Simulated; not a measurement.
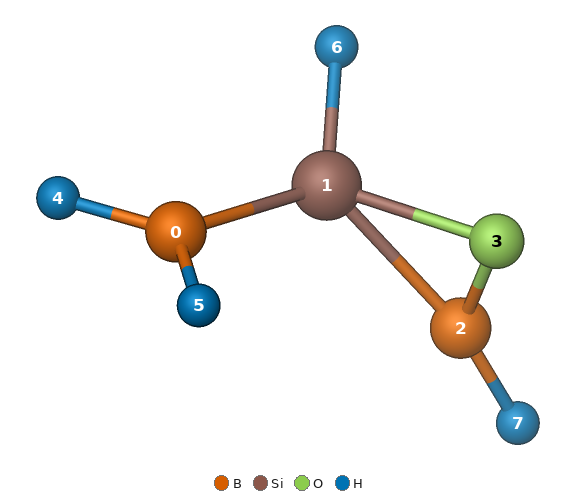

The picture shows the input geometry. Atoms are numbered from 0, in the order of the input.

Input file:

```yaml
crystal:
  periodic: [false, false, false]
  atoms:
    - {symbol: B, position_ang: [-0.599527, 1.496064, -0.367359]}
    - {symbol: Si, position_ang: [0.642577, -0.001443, -0.211902]}
    - {symbol: B, position_ang: [-0.014248, -1.728521, 0.363440]}
    - {symbol: O, position_ang: [0.533613, -0.950159, 1.283040]}
    - {symbol: H, position_ang: [-0.594453, 2.191250, -1.339412]}
    - {symbol: H, position_ang: [-1.455002, 1.649852, 0.451976]}
    - {symbol: H, position_ang: [2.063897, 0.106090, -0.619259]}
    - {symbol: H, position_ang: [-0.484654, -2.820332, 0.383677]}
basis:
  gaussian: {orbitals: "6-31G*"}
hamiltonian: {xc: {name: PBE}, dispersion: d4}
md: {timestep: 0.5 fs, n_steps: 20, ensemble: nve, temperature: 1000, initial_velocities: maxwell_boltzmann, seed: 559}
```

Command:

```sh
dft run in.yaml --threads 2 --pin off --events-out ev --progress --plain --max-ram 4352MiB
```

Result (its end):

```
mean field -11331.91771457 eV, -416.4402949608 hartree, gradient 1.7e-5 eV, S^2 0.000000; 1 other end points of the search recorded, 0 dependent functions left out
the calculation of the forces begins
reference -11331.91774704 eV, -416.4402961541 hartree; 18, 18 occupied and 54, 54 virtual orbitals, 799 factors
md step    20: t =    10.00 fs  T =   257.8 K  F+E_penalty+E_count = -11332.05942637 eV  E_kin = 0.199966 eV  conserved = -11331.85946038 eV  (28 SCF iters, 3 dispersion substeps)
Total energy: -11332.05945884 eV, -416.4455039667 hartree
Atom 0 at    -0.585169     1.496592    -0.375508 Å, force     0.312994    -0.094870     2.557141 eV/Å
Atom 1 at     0.607078    -0.050270    -0.200616 Å, force     0.319780     1.744615    -2.367278 eV/Å
Atom 2 at     0.069173    -1.778759     0.309948 Å, force     0.101037     1.266969     1.164903 eV/Å
Atom 3 at     0.510596    -0.850445     1.280682 Å, force    -0.992251    -2.996924     0.950784 eV/Å
Atom 4 at    -0.559194     2.277602    -1.215758 Å, force    -0.301254     0.804516    -1.283894 eV/Å
Atom 5 at    -1.117920     1.811079     0.729108 Å, force     0.029956    -0.359749    -1.152910 eV/Å
Atom 6 at     2.041631     0.146985    -0.503333 Å, force     0.389907     0.129743    -0.297266 eV/Å
Atom 7 at    -0.528925    -2.797941     0.250994 Å, force     0.139829    -0.494301     0.428520 eV/Å
Dipole moment:    -0.043574    -0.080756    -0.161961 e Å
```

The calculation finished and met its thresholds.

The calculation behind this (8 atoms in its input) took 23 s of wall time on 2 threads of Arm Neoverse V1. The host was shared, and the program was a development build.
